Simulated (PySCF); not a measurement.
**Run report: C₅H₉FOS, NMR shielding calculation**

C₅H₉FOS, computed with GIAO PBE0/pcSseg-1 NMR shielding, non-relativistic, gas phase (PySCF 2.14.0).

The geometry comes from this level: GFN2-xTB, NEB image 6 of 0 to 8. It belongs to a series of runs on one base structure; here: NEB image 6 of 0 to 8. Figures and captions count atoms from 1; the log counts them from 0 in places.

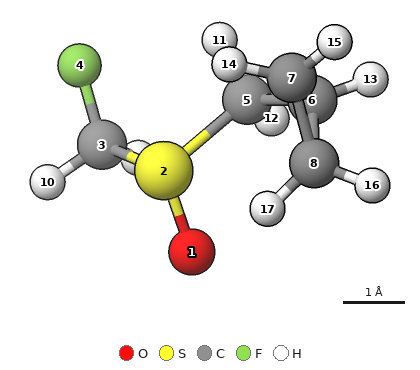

The input geometry (ball-and-stick view, seen at a tilt; atoms are numbered from 1 in the order of the input).

## Input
```
{"job": {"kind": "nmr", "xc": "PBE0", "basis": "pcSseg-1", "pop": false}, "charge": 0, "multiplicity": 1}
O      1.138300     1.033600    -1.536300
S      0.992500     0.921600    -0.087000
C      2.732400     0.437300     0.426100
F      2.801100     0.065000     1.733100
C      0.267100    -0.751900     0.261400
C     -1.219400    -0.782600     0.003700
C     -2.125400     0.143900     0.757500
C     -1.908300     0.344100    -0.710500
H      3.053900    -0.395100    -0.203800
H      3.371200     1.311400     0.276500
H      0.485700    -0.965500     1.309000
H      0.784900    -1.465100    -0.379300
H     -1.593900    -1.782100    -0.191000
H     -1.671000     0.841200     1.444200
H     -3.085000    -0.227600     1.082500
H     -2.714500     0.099200    -1.385500
H     -1.316500     1.184600    -1.037600
```

The first line tells a small driver script what to run in PySCF; the rest is the geometry in Å.

Command:
```bash
OMP_NUM_THREADS=1 python <driver script> task.json out
```

## Log
```
coarse grid: 14808 points
cycle   1  E = -768.2473943256  dE =  1.377e+00  |g| = 9.829e-01  |ddm| = 3.769e+00
cycle   2  E = -767.4081230313  dE =  8.393e-01  |g| = 2.232e+00  |ddm| = 3.412e+00
cycle   3  E = -768.4151644167  dE = -1.007e+00  |g| = 2.896e-01  |ddm| = 2.928e+00
cycle   4  E = -768.4298101942  dE = -1.465e-02  |g| = 1.374e-01  |ddm| = 3.729e-01
cycle   5  E = -768.4330779743  dE = -3.268e-03  |g| = 2.483e-02  |ddm| = 1.120e-01
cycle   6  E = -768.4332034238  dE = -1.254e-04  |g| = 8.674e-03  |ddm| = 2.523e-02
cycle   7  E = -768.4332197847  dE = -1.636e-05  |g| = 1.327e-03  |ddm| = 7.524e-03
cycle   8  E = -768.4332201919  dE = -4.072e-07  |g| = 3.802e-04  |ddm| = 2.184e-03
final grid: 138952 points
cycle   9  E = -768.5005147941  dE = -3.502e-05  |g| = 1.176e-02  |ddm| = 2.965e-02
cycle  10  E = -768.5004687773  dE =  4.602e-05  |g| = 1.885e-02  |ddm| = 2.703e-02
cycle  11  E = -768.5005446555  dE = -7.588e-05  |g| = 3.150e-03  |ddm| = 1.884e-02
cycle  12  E = -768.5005465854  dE = -1.930e-06  |g| = 2.348e-04  |ddm| = 2.655e-03
cycle  13  E = -768.5005465929  dE = -7.497e-09  |g| = 1.423e-04  |ddm| = 3.300e-04
cycle  14  E = -768.5005465963  dE = -3.385e-09  |g| = 3.030e-05  |ddm| = 1.147e-04
cycle  15  E = -768.5005465965  dE = -2.021e-10  |g| = 4.699e-06  |ddm| = 3.688e-05
```

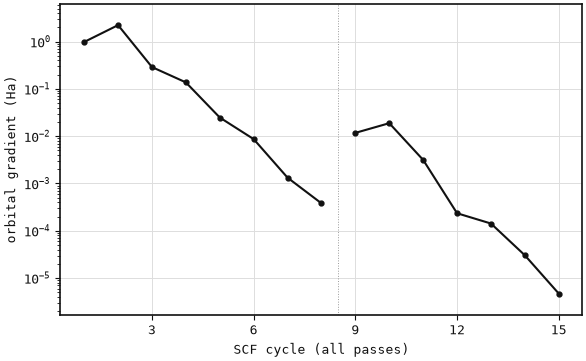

Convergence of the self-consistent field: orbital gradient against the SCF cycle. The dotted line marks the change from a coarse to the final integration grid. The first 8 cycles use a coarse grid, the final grid takes over at cycle 9, and the field converges after 15 cycles in all.

```
converged SCF energy = -768.5005465965

GIAO shielding tensors (ppm)
atom      isotropic    diamagn.    paramagn.     s11        s22        s33       span
  0 O      300.787     398.007     -97.220     90.824    330.258    481.278    390.454
  1 S      176.385    1053.499    -877.114      8.024     82.321    438.810    430.786
  2 C       83.920     246.614    -162.693     50.961     70.777    130.022     79.060
  3 F      406.500     472.776     -66.276    351.163    389.791    478.545    127.381
  4 C      125.023     254.476    -129.453     99.998    116.406    158.665     58.666
  5 C      180.068     248.099     -68.031    154.416    162.357    223.430     69.013
  6 C      181.627     253.998     -72.371    154.880    176.315    213.686     58.806
  7 C      177.266     252.171     -74.906    146.642    175.621    209.534     62.893
  8 H       26.786      28.891      -2.105     24.472     27.084     28.803      4.330
  9 H       26.105      27.554      -1.449     23.132     26.590     28.593      5.461
 10 H       28.666      32.077      -3.411     23.136     29.721     33.141     10.005
 11 H       28.837      32.553      -3.716     24.334     28.592     33.585      9.251
 12 H       30.516      30.867      -0.351     22.665     27.556     41.327     18.662
 13 H       31.461      31.500      -0.039     25.213     29.751     39.419     14.207
 14 H       31.106      30.150       0.956     25.096     26.531     41.691     16.595
 15 H       30.896      30.085       0.811     24.997     26.342     41.348     16.351
 16 H       30.487      31.112      -0.625     23.520     29.213     38.728     15.209
```

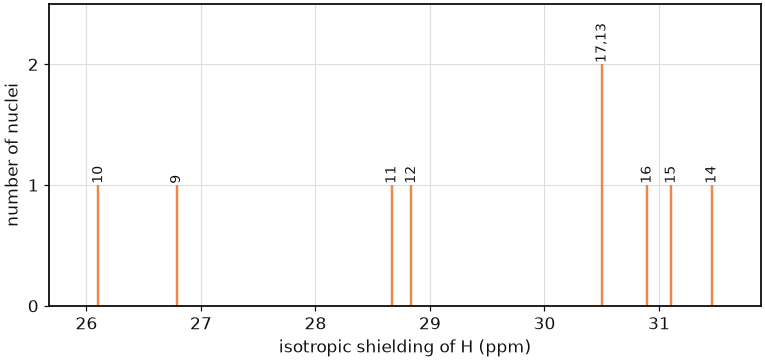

Isotropic shieldings of the hydrogen nuclei in this fixed geometry, labelled by atom number; shielding grows to the right, so chemical shift grows to the left. The least shielded is H10 (26.1 ppm), the most shielded H14 (31.5 ppm).

## Summary

```json
{"quantity": "outcome", "value": "converged"}
{"quantity": "total energy", "value": "−768.500547 hartree"}
{"quantity": "HOMO", "value": "−6.90 eV"}
{"quantity": "LUMO", "value": "0.19 eV"}
{"quantity": "dipole moment", "value": "2.07 D"}
{"quantity": "isotropic shielding, O", "value": "300.8 ppm"}
{"quantity": "isotropic shielding, S", "value": "176.4 ppm"}
{"quantity": "isotropic shielding, C", "value": "83.9 to 181.6 ppm"}
{"quantity": "isotropic shielding, F", "value": "406.5 ppm"}
{"quantity": "isotropic shielding, H", "value": "26.1 to 31.5 ppm"}
{"quantity": "hardware", "value": "1 CPU thread, shared host"}
{"quantity": "wall time", "value": "65 s"}
{"quantity": "peak memory", "value": "0.84 GiB"}
```

Hardware used: one thread of Intel Xeon at 2.5 GHz. The machine was shared with other jobs.
